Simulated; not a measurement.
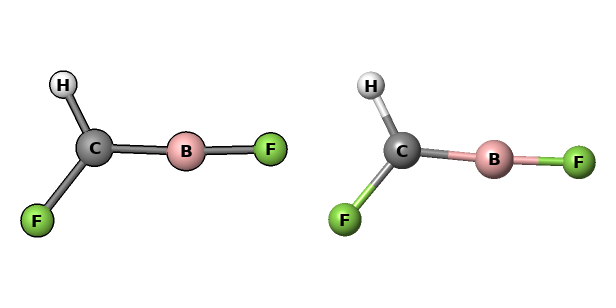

Two views of one molecule.

The computed structure is the end point of a PBE0-D4/def2-TZVP optimisation. No frequency run is at hand to confirm it as a minimum.

Which formula does it have?

CHBF₂, 5 atoms: 1 carbon, 1 hydrogen, 1 boron and 2 fluorine.

What is the point group of this geometry?

Cs.

Count the bonded pairs by element.

1 B–F, 1 C–H, 1 C–B, 1 C–F. Sticks follow a distance rule.

How many atoms are distinct by symmetry?

5: 1 F, 1 B, 1 C, 1 F, 1 H.

Time and hardware: the PBE0-D4/def2-TZVP run behind this (5 atoms in its input) took 15 s of wall time on 2 threads of Intel Xeon Platinum 8488C. The host was shared, so the time is rough. The program was a development build.
